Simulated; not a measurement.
# States layer by layer in Zr₂CO₂ MXene monolayer

The density of states of Zr₂CO₂ MXene monolayer, projected onto the atoms of each layer (PBE-D3(BJ), 54 × 54 k-points in the plane). Symbols along the top name the layers, the dashed line is the valence edge. The brightest or darkest 1 % of values share one colour.

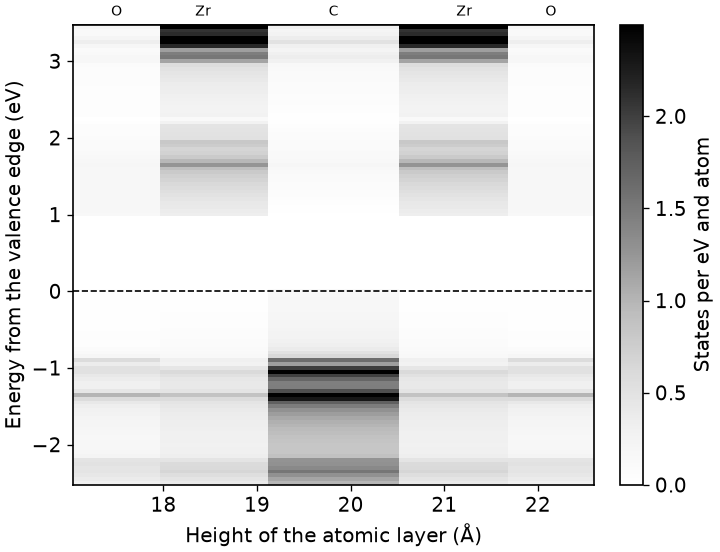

On this mesh of k-points the gap is 0.95 eV, and no layer has states in it. In the top 1 eV of the valence band the C layer at 19.8 Å has the most states per atom (0.36 per eV), in the lowest 1 eV of the conduction band the Zr layers at 18.4 and 21.2 Å (0.64). Whether such a sheet can be made isn't tested here.

Values given without a source come from calculations.

Cost of the run (SCF, bands and DOS, PBE-D3(BJ), Zr2CO2, 5 atoms, k-mesh 54×54×1, cutoff 420 eV): 69 s of wall time on 4 threads of AMD EPYC 7R13 (Zen 3), shared host.
